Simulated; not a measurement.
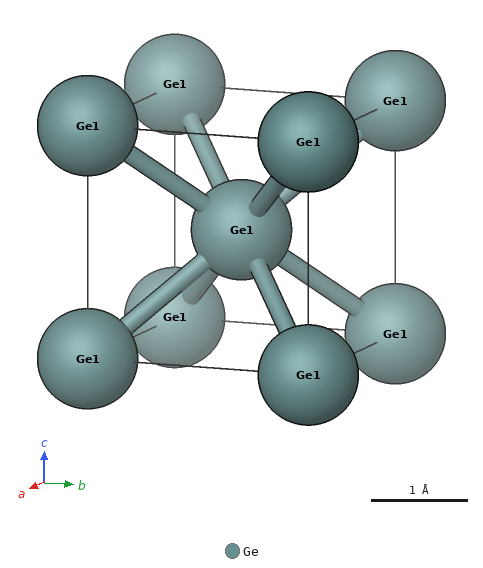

*The structure as given in the input (ball-and-stick view of the cell 2 times as large as that of the calculation, set on its symmetry axes, seen slightly off an axis; atoms are numbered from 1 in the order of the input). An atom can appear more than once, as a periodic image.*

Near neighbours in the periodic cell (some may lie outside the picture): Ge has 8 Ge at 2.15 Å.

Single-point calculation, with input and output: Ge

- system: Ge (Im-3m, 1 atom in the cell)
- method: DFT, PBEsol, PAW with the program's default frozen-core files, scalar-relativistic, no spin polarisation

Its volume is 0.42 times that of the source entry. It belongs to a series of runs on one base structure; here: volume scaled by 0.418, to set the pressure. Figures and captions count atoms from 1; the log counts them from 0 in places.

What the program printed:
```
Engine: dft, aarch64-unknown-linux-gnu
Pseudopotentials: kind: paw
Pseudopotential: Ge, paw, valence charge 14, recommended cutoff 420 eV (normal), Ge.paw
Functional definition: PBEsol
  exchange = pbesol_x
  correlation = pbesol_c
Crystal: 1 atoms, lattice volume = 7.643 Å³
Basis set: ecut = 420 eV, 141 PW (Γ), exchange–correlation on 30×30×30 points (8 copies of the dense FFT grid, shifted against one another)
Bands: 11, of which v1, the nominal top of the filled ones, is band 7 counted from 1 (6 counted from 0)
Symmetry: 48 space group operations
Space group: Im-3m (ITA 229), of the structure as read, at distance tolerance 2.0e-5 Å
k-points: 286 of 9261
Non-local potential: Ge, projectors of the file, l = 0: 2, l = 1: 2, l = 2: 3, l = 3: 1
PAW form: soft (Blöchl's): semilocal exchange-correlation on the pseudo side does not see the compensation charge
PAW frozen core: Ge, regenerated for the run's functional, and the local potential with it (the file was generated under x = pbe(κ = 0.804, μ = 0.2195149727645171), c = pbe(β = 0.06672455060314922))
PAW one-centre angular grid: Ge, 590 points (default); XC on 64 Gauss nodes
Initial density: superposition of atomic densities (neutral atoms: chi_scale 0, normalization atom), corrected by the library's trained network
Initial wavefunctions: pseudopotential atomic-orbital guess
Functional: x = pbesol(κ = 0.804, μ = 0.12345679012345678), c = pbesol(β = 0.046)
SCF iter   1: F=—  HF=-4246.250849 eV  |F-HF|=—  |Δ(HF+E_count)|=         —  Δρ=6.54e-2  dr2=8.01e-2  ethr=1.77e-3  ⟨swp⟩=4.8  Hψ=16968  notcnv=0
preconditioner: auto → none  [metal: Δε(μ)=0.070 eV  Ē_g=35.819 eV  σ=0.100 eV  W_gap=0.17  n_scr=0 (ndim 8)  ℏωp=50.3 eV  f_vac=0.000  D(μ)=0.28/eV (n_scr^D=0)]
SCF iter   2: F=—  HF=-4246.236832 eV  |F-HF|=—  |Δ(HF+E_count)|=   1.40e-2  Δρ=2.95e-2  dr2=1.64e-2  ethr=5.72e-4  ⟨swp⟩=1.7  Hψ=5790  notcnv=0  defer=31
SCF iter   3: F=—  HF=-4246.234249 eV  |F-HF|=—  |Δ(HF+E_count)|=   2.58e-3  Δρ=4.47e-3  dr2=6.14e-4  ethr=1.17e-4  ⟨swp⟩=1.3  Hψ=3386  notcnv=0  defer=31
SCF iter   4: F=—  HF=-4246.233399 eV  |F-HF|=—  |Δ(HF+E_count)|=   8.50e-4  Δρ=1.85e-4  dr2=9.83e-7  ethr=4.39e-6  ⟨swp⟩=2.0  Hψ=5098  notcnv=0  defer=31
SCF iter   5: F=—  HF=-4246.233399 eV  |F-HF|=—  |Δ(HF+E_count)|=   8.86e-7  Δρ=3.47e-5  dr2=4.78e-8  ethr=7.02e-9  ⟨swp⟩=2.0  Hψ=5189  notcnv=0  defer=47
SCF iter   6: F=-4246.233399 eV  HF=-4246.233399 eV  |F-HF|=3.46e-11  |Δ(HF+E_count)|=   1.43e-8  Δρ=7.51e-7  dr2=1.23e-11  ethr=3.42e-10  ⟨swp⟩=3.2  Hψ=11291  notcnv=0
SCF 1 converged in 6 iterations: F = -4246.233399 eV  dr2 = 1.23e-11
  greatest PAW one-centre occupation: 1.000 electrons in one spin orbital (limit 2), on the Ge atom at site 0 (counted from 0), in its partial waves of l = 2
SCF converged after 6 iterations
Free energy (F): -4246.233399 eV
Harris-Foulkes:  -4246.233399 eV  (|F-HF|=3.46e-11)
Internal energy: -4246.224434 eV  (E = F + TS)
E sigma→0 (E₀):  -4246.228917 eV
Entropy (-TS):   -0.008965 eV (-8.965 meV/atom)
Fermi energy:    32.245951 eV
--- Per-component energies (eV) ---
  E_band       = 144.127608
  E_kinetic    = 135.928356
  E_local      = -1324.220071  (includes V_loc(G=0)·N_el)
  E_nonlocal   = 427.508440
  E_hartree    = 647.371287
  E_xc         = -86.013540
  E_vxc        = -78.867087  (∫ρ·V_xc dr)
  E_paw        = -1978.452869  (= ΣΔE_a)
  E_vpaw       = -310.965025  (= ΣTr[D̂ρ^β])
  E_aug_tail   = 0.000280  (compensation charges beyond the density's cutoff)
  E_ewald      = -2069.264254
  E_core_change = 0.917936  (= ΣΔE_core)
  E_smearing   = -0.008965  (= −TS)
  E_closure    = 0.000000  (closes the sum)
  Σ components = -4246.233399   (vs F -4246.233399, Δ=0.00e0)
--- Forces (eV/Å), atoms counted from 1 ---
  atom   1  Ge    -0.00000000     0.00000000    -0.00000000
  max |Σ_I F_I| component: 4.93e-32 eV/Å
--- Stress (GPa, compression-positive) ---
      471.529990       0.000000       0.000000
        0.000000     471.529990       0.000000
        0.000000       0.000000     471.529990
  P = ⅓ Tr σ = 471.5300 GPa (4715.300 kbar)
--- Band table (eV; the first three rows and the last of 286) ---
  k-point 0: bands = ["4.9490", "4.9490", "4.9490", "5.7991", "5.7991", "7.3330", "53.7523", "53.7523", "53.7523", "56.1930", "56.1930"]
  k-point 1: bands = ["4.9389", "4.9530", "4.9780", "5.7888", "5.7995", "7.4493", "51.5850", "52.9419", "53.2346", "54.1118", "54.8357"]
  k-point 2: bands = ["4.9095", "4.9584", "5.0627", "5.7593", "5.8007", "7.8040", "47.9677", "51.6115", "51.7187", "51.9626", "53.9843"]
  k-point 285: bands = ["4.2564", "4.2625", "6.2031", "6.2031", "6.2093", "29.4705", "30.2614", "30.2614", "35.5438", "36.0959", "40.2886"]
```

The run was set up as follows.

Input:
```yaml
crystal:
  lattice:
    - [-1.2409144448, 1.2409144448, 1.2409144448]
    - [1.2409144448, -1.2409144448, 1.2409144448]
    - [1.2409144448, 1.2409144448, -1.2409144448]
  atoms:
    - { symbol: Ge, position: [0.0, 0.0, 0.0] }
kpoints:
  mp_grid: { grid: [21, 21, 21] }
scf:
  occupations: { method: fermi_dirac, width: 0.1 }
hamiltonian:
  xc: pbesol
  pseudopotentials: { kind: paw }
output:
  forces: true
  stress: true
  eigenvalues: true
```

Launched with:
```bash
dft run input.yaml --threads 1 --pin off --max-ram 3584MiB --backend cpu --events-out ev --progress --plain --runs-dir out
```

Results in brief:

```tsv
quantity	value
outcome	converged
space group (tolerance 0.01 Å)	Im-3m (229)
electrons treated	14
free energy	−4246.2334 eV
Fermi energy	32.246 eV
pressure	471.53 GPa
largest force (length of the vector)	under 0.001 eV/Å
hardware	1 thread of Arm Neoverse V2, 112 GiB of memory available, shared host
wall time	1.6 s
peak memory	0.28 GiB
```

Remarks:

The cell is under a pressure of 472 GPa at this level, so it is not at its equilibrium volume.
